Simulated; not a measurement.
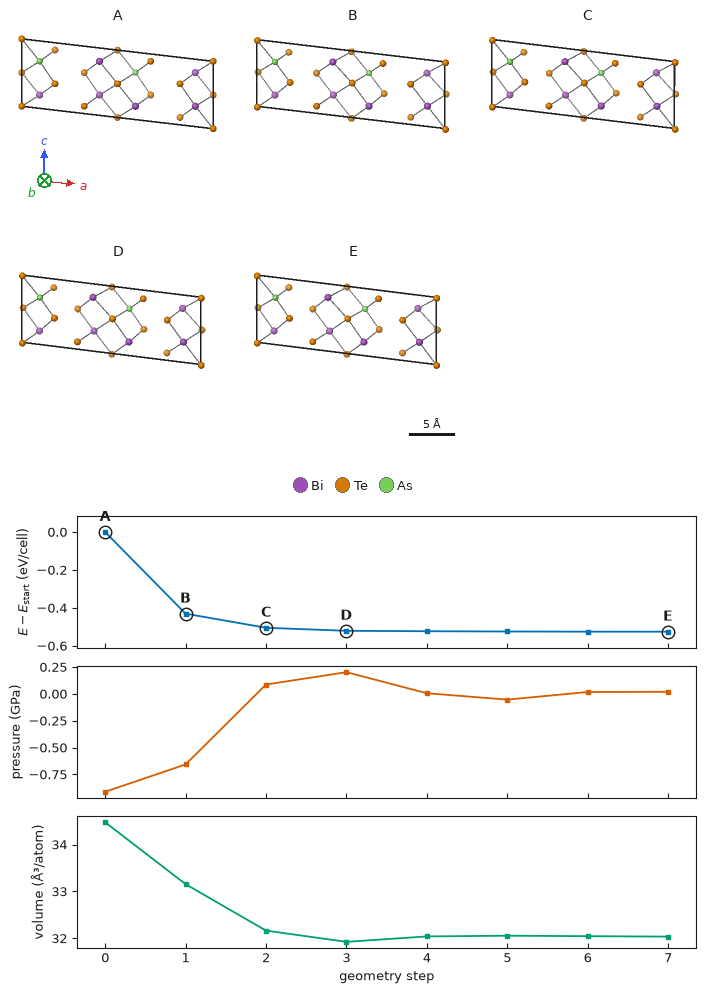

Frames of a relaxation of crystalline Bi₃Te₆As (built on the tetradymite host type), marked on the history of the run. The picture is a ball-and-stick view of the conventional cell (2 times the calculation's cell), seen along the b axis. Lengths and directions refer to the drawn axes.

Computed with DFT, PBE-D3(BJ), plane waves, PAW.

Input file:
```yaml
crystal:
  lattice:
    - [10.71598949, -2.1622297, 0.0]
    - [10.71598949, 2.1622297, 0.0]
    - [-0.8725722, 0.0, 7.43918442]
  atoms:
    - { symbol: Bi, position: [0.90630416, 0.90630416, 0.30210139] }
    - { symbol: Bi, position: [0.59369585, 0.59369585, 0.19789862] }
    - { symbol: Te, position: [0.17381932, 0.17381932, 0.39127311] }
    - { symbol: Te, position: [0.32618068, 0.32618068, 0.1087269] }
    - { symbol: Te, position: [0.0, 0.0, 0.0] }
    - { symbol: Bi, position: [0.40630415, 0.40630415, 0.80210139] }
    - { symbol: As, position: [0.09369584, 0.09369584, 0.69789862] }
    - { symbol: Te, position: [0.67381932, 0.67381932, 0.89127311] }
    - { symbol: Te, position: [0.82618068, 0.82618068, 0.6087269] }
    - { symbol: Te, position: [0.5, 0.5, 0.5] }
kpoints:
  mp_grid: { grid: [6, 6, 4] }
hamiltonian:
  xc: pbe
  dispersion: d3bj
scf:
  occupations: { method: fermi_dirac, width: 0.02 }
relax:
  f_tol: 0.005
  cell: {}
output:
  write_density: true
  write_potential: true
  elf: true
  volumetric_format: npy
```

Run as
```bash
dft run input.yaml --threads 4 --pin off --max-ram 6451MiB --backend cpu --events-out ev --progress --plain --runs-dir out
```

Describe the path.

Answer. The run was cut off at its time limit before the relaxation converged, so the last structure is only a point on the way. Te4 moves most relative to the cell: 0.29 Å along −a. By element the largest moves are Te 0.29 Å, As 0.21 Å, Bi 0.17 Å. The drawn cell changes as follows: a 21.432 → 20.100 Å (−6.2 %), b 4.324 → 4.298 Å (−0.6 %), c 7.490 → 7.473 Å (−0.2 %), β 96.7° → 97.1°; the volume changes by −7.1 %. Among the contacts that change: Te3–Te9 4.093 → 3.527 Å, Te8–Te9 4.093 → 3.574 Å, Te3–As7 3.024 → 2.771 Å, As7–Te8 3.024 → 2.852 Å. Among the angles between lasting bonds that change: Bi2–Te10–Bi6 180.0° → 172.4°, As7–Te8–As7 91.3° → 97.8°, Te8–As7–Te8 91.3° → 97.8°. The space group stays Cm (No. 8). Over 7 geometry steps the energy falls by 0.525 eV per cell of the calculation. The largest force component goes from 0.84 to 0.017 eV/Å. Pressure: −0.91 GPa at the start and 0.02 GPa at the end. Cost: 5.8 min on 4 threads of Arm Neoverse V2 (shared host), peak memory 1.6 GiB. From step 0 to 1: Te atoms move most (0.19 Å), volume −3.8 %, energy −0.430 eV per cell of the calculation. From step 1 to 2: Te4 moves most (0.11 Å), volume −3.0 %, energy −74.3 meV per cell of the calculation. From step 2 to 3: Te8 moves most (0.06 Å), volume −0.7 %, energy −15.9 meV per cell of the calculation. From step 3 to 7: As7 moves most (0.05 Å), volume +0.4 %, energy −4.7 meV per cell of the calculation.

| step | E − E(0), meV/atom | largest force component, eV/Å | pressure, GPa | volume, Å³/atom |
| --- | --- | --- | --- | --- |
| 0 | 0.00 | 0.8425 | -0.91 | 34.474 |
| 1 | -43.05 | 0.3218 | -0.66 | 33.155 |
| 2 | -50.47 | 0.0841 | 0.09 | 32.165 |
| 3 | -52.07 | 0.1021 | 0.20 | 31.925 |
| 4 | -52.30 | 0.0594 | 0.01 | 32.041 |
| 5 | -52.44 | 0.0404 | -0.05 | 32.056 |
| 6 | -52.52 | 0.0194 | 0.02 | 32.046 |
| 7 | -52.53 | 0.0173 | 0.02 | 32.037 |
